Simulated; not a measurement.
# Band structures of SiS₂, GeS₂ and SnS₂

SiS₂, GeS₂ and SnS₂ in single layers of one structure, each computed with r²SCAN. They differ in one element alone, Si, Ge and Sn, which stand in one column of the periodic table. Each panel has its zero at its own valence-band top.

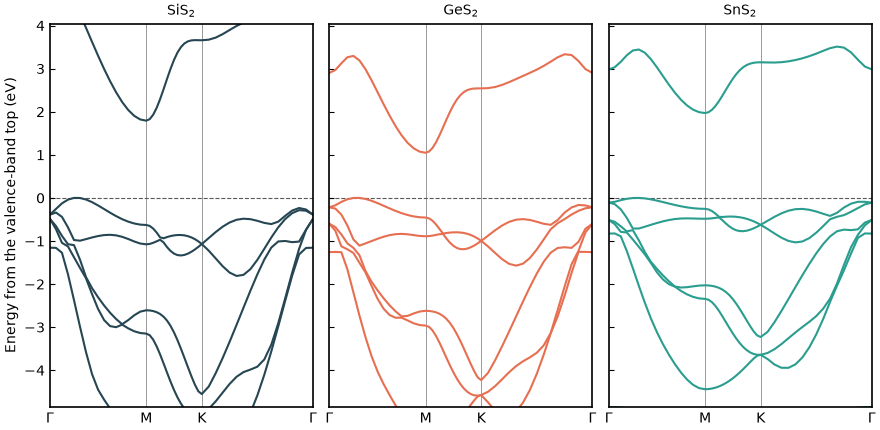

| compound | a (Å) | gap on the path (eV) | kind | valence top | conduction bottom |
| --- | --- | --- | --- | --- | --- |
| SiS₂ | 3.28 | 1.79 | indirect | between Γ and M (about 25 % of the way from Γ) | M |
| GeS₂ | 3.41 | 1.05 | indirect | between Γ and M (about 31 % of the way from Γ) | M |
| SnS₂ | 3.66 | 1.97 | indirect | between Γ and M (about 31 % of the way from Γ) | M |

The gap doesn't follow the column: SiS₂ has 1.79 eV, GeS₂ has 1.05 eV and SnS₂ has 1.97 eV. All three gaps are indirect on this path. Spin–orbit coupling is left out, which matters most for the heaviest of them.

Measured cost of the runs behind these results (SCF, bands and DOS, r2SCAN-D4, 3 atoms, k-mesh 18×18×1, cutoff 500 eV), on shared hosts:

| formula | hardware | wall time |
| --- | --- | --- |
| SiS2 | 2 threads of Intel Xeon Platinum 8223CL at 3.00GHz (Skylake/Cascade Lake) | 31 s |
| GeS2 | 4 threads of Intel Xeon Platinum 8488C (Sapphire Rapids) | 13 s |
| SnS2 | 4 threads of Arm Neoverse V2 | 20 s |
